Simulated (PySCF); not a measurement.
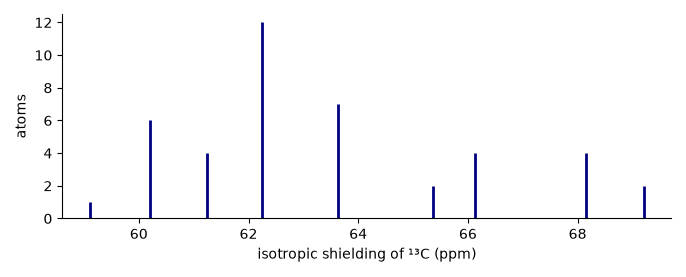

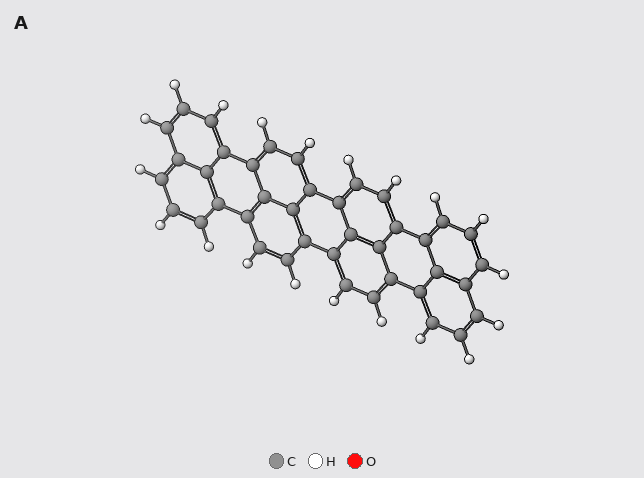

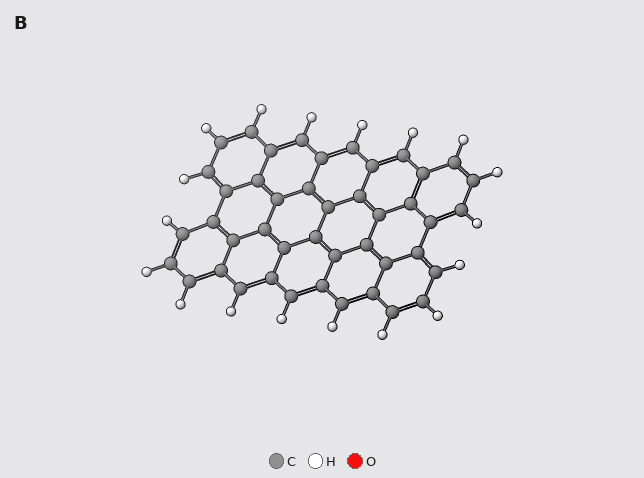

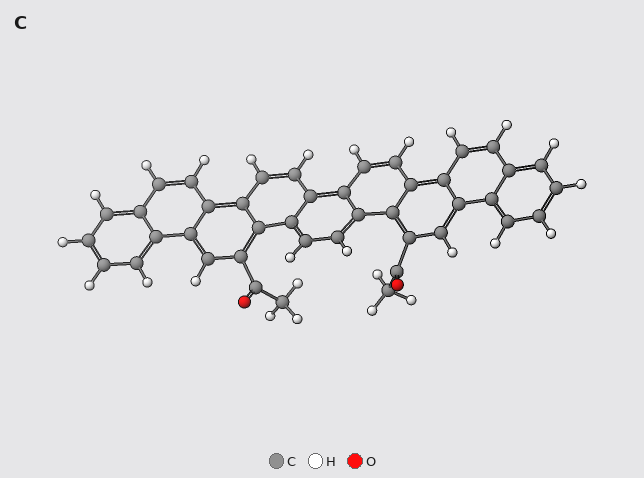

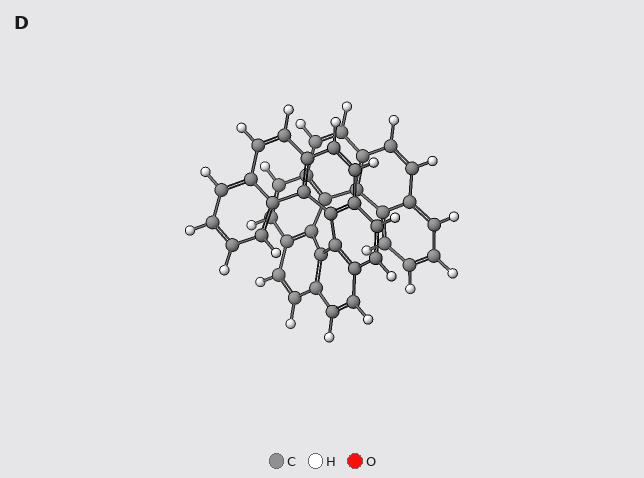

The sticks are computed shieldings of one of the molecules, for one fixed geometry (GFN2-xTB) without averaging over rotations. Low shielding means a high chemical shift. Method: GIAO KT3/pcSseg-1 NMR shielding, non-relativistic, gas phase (PySCF 2.14.0).

> Which molecule gives this pattern?

D, `c1ccc2c(c1)ccc1ccc3ccc4ccc5ccc6ccc7ccc8ccc9ccccc9c8c7c6c5c4c3c12`. Its 42 C atoms give lines at 59.1, 60.2 (6 atoms), 61.2 (4 atoms), 62.2 (12 atoms), 63.6 (7 atoms), 65.4 (2 atoms), 66.1 (4 atoms), 68.2 (4 atoms), 69.2 (2 atoms) ppm.

Cost: 4 timed runs behind this (KT3/pcSseg-1 NMR shielding; inputs of 60 to 70 atoms) took 38 s to 2.1 min of wall time each, on 4 threads of Arm Neoverse V1 or Arm Neoverse V2. The hosts were shared with other jobs.
